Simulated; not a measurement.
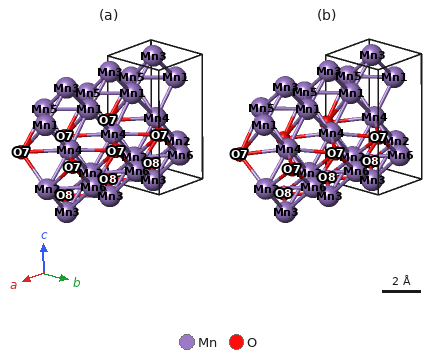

The structure of crystalline Mn₃O (built on the Cu3Au (L1_2)_221 type) (coarse preliminary run) before (left) and after (right) a relaxation, at one scale.

A ball-and-stick model of the cell of the calculation, repeated 3 × 1 × 1 with one cell outlined, seen from a free direction.

Level of theory: DFT PBE, scalar-relativistic, plane waves, PAW. Settings: plane-wave cutoff 420 eV; k-point mesh 6 × 6 × 4; occupations gaussian; smearing width 0.1 eV; collinear spin; cell and atoms relaxed; force threshold 0.015 eV/Å; at most 120 steps.

Q: Describe what moved and what it gained.

A: The run was cut off at its time limit before the relaxation converged, so the last structure is only a point on the way. The energy falls by 90.7 meV per atom in 2 geometry steps. Largest force component: 1.8 eV/Å at the start, 1.4 eV/Å at the end. Pressure: 4.78 GPa at the start and 2.00 GPa at the end. The atom that moves furthest relative to the cell is O7 (0.18 Å along [−1 −1 −3]). Largest moves by element: O 0.18 Å, Mn 0.10 Å. Cell: a 3.495 → 3.494 Å (0.0 %), b 3.622 → 3.709 Å (+2.4 %), c 7.012 → 7.058 Å (+0.6 %), α 90.2° → 90.0°. Volume +3.0 %. Near-neighbour distances that change, for instance: Mn1–O7 2.578 → 2.762 Å, Mn3–O8 2.535 → 2.671 Å, Mn6–O7 2.392 → 2.265 Å, Mn5–O7 2.627 → 2.753 Å. Bond angles that change, for instance: Mn2–O7–Mn2 94.5° → 102.0°, Mn2–O7–Mn4 124.7° → 132.2°, Mn2–O7–Mn4 124.1° → 131.4°. The space group stays P1 (No. 1). The program noted that the starting moments weren't kept. Cost: 14 min on 1 thread of Arm Neoverse V2 (shared host), peak memory 0.89 GiB.
